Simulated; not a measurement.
# A ladder of methods for C2HBF2 (SMILES C#CB(F)F)

The species is C2HBF2 (6 atoms), meant as a singlet with charge 0. SMILES: `C#CB(F)F`. Geometry: optimised at B3LYP/def2-SVP.

```xyz
6

C    -0.8901    0.4542    1.2623
C    -0.2182    0.1063    0.3106
B     0.6260   -0.3313   -0.8841
F     0.1587   -1.1842   -1.7764
F     1.8499    0.1294   -1.0626
H    -1.4843    0.7617    2.1041
```

Quantity: the dissociation energy of the B3–C2 bond into doublet BF2 and doublet C2H (shapes relaxed at B3LYP/def2-SVP, no zero-point term), in eV. The values are calculated.

```tsv
level	kind	program	value (eV)	CPU time (all runs)
HF/def2-SVP	Hartree–Fock	unnamed code	5.16	1.3 s
SVWN5/def2-SVP	LDA	unnamed code	7.23	1.2 s
PBE/def2-SVP	GGA	unnamed code	6.53	3 s
r2SCAN/def2-SVP	meta-GGA	unnamed code	6.33	4.8 s
B3LYP/def2-SVP	global hybrid	unnamed code	6.51	2.9 s
CAM-B3LYP/def2-SVP	range-separated hybrid	unnamed code	6.59	3.4 s
B2PLYP/def2-SVP	double hybrid	unnamed code	6.54	3.4 s
RPA@PBE/def2-SVP	RPA	unnamed code	6.19	4.5 s
CCSD(T)/def2-SVP	coupled cluster or CI	unnamed code	6.33	7.4 s
```

The values span 5.16 to 7.23 eV. Spin contamination of the reference (⟨S²⟩ at least 0.1 too high) touches HF/def2-SVP, CCSD(T)/def2-SVP. Hartree–Fock misses the correlation of the electron pair that is broken and comes out low. Measured bond enthalpies also hold zero-point and thermal terms, a few tenths of an eV less. The coupled-cluster rows rest on a doubtful reference here (large T1 or Brueckner and Hartree–Fock orbitals at odds), and rows may lie in different states. Times are those of the runs behind each value, whatever else they computed, on shared processors: orders of magnitude only.

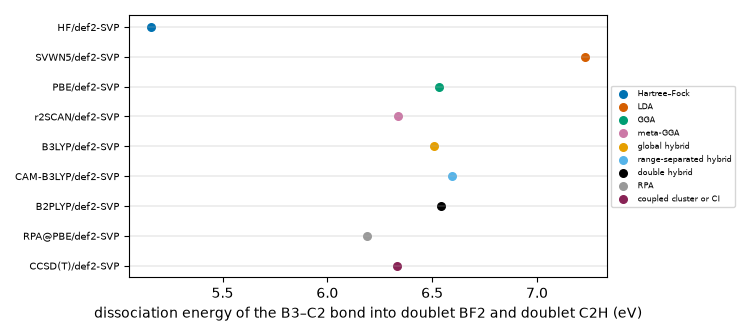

The values of the table, level by level.

Hardware used for the timed runs behind this: one thread of AMD EPYC 7R43 (Zen 3). The hosts were shared, and the program was a development build.
